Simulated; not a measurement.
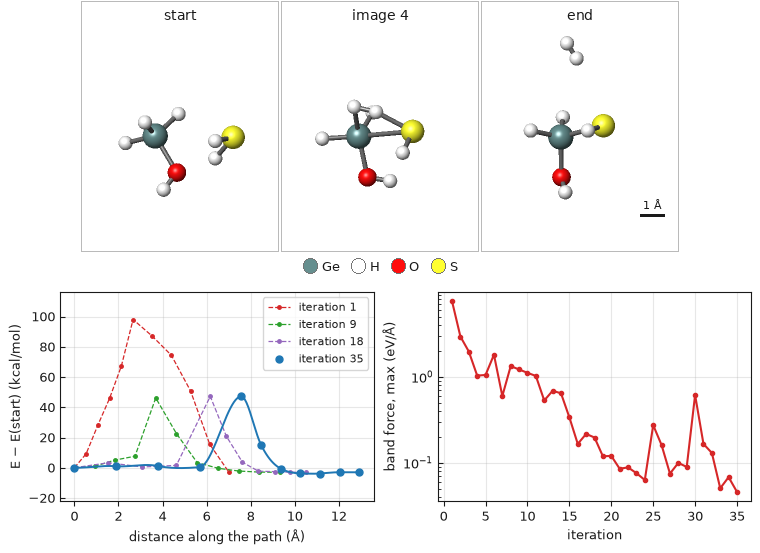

A nudged-elastic-band calculation for GeH₆SO. Images are numbered from 0 (start) to 10 (end). The plot follows the band through its iterations. The picture is a ball-and-stick view, seen from a free direction.

Computed with an electronic-structure code, RKS B3LYP-D4/def2-SVP. Settings: 9 movable images; climbing image; force threshold 0.05 eV/Å; iteration limit 60; starting path through a guess of the saddle point.

### Judge this run.

The run is converged, with reservations. The band converged in 35 iterations. The largest component of the band force went from 7.6 to 0.046 eV/Å. The climbing image converged on the top of the path. Its vibrational analysis gives one imaginary mode (1205i cm⁻¹), as a transition state must have. The first iteration put the highest image at 98.0 kcal/mol. The highest point, image 4, lies 47.2 kcal/mol above the start and 50.2 kcal/mol above the end; the end is at −3.0 kcal/mol relative to the start. Image 8 lies below both ends, at −3.8 kcal/mol, which points to an intermediate minimum that so few images don't resolve.

Wall times: B3LYP-D4/def2-SVP vibrational analysis, 88 s; B3LYP-D4/def2-SVP path search (9 atoms), 12 min. They ran on 2 threads of Arm Neoverse V1. Each time covers all that its run computed. The hosts were shared, so the times are rough. The program was a development build.
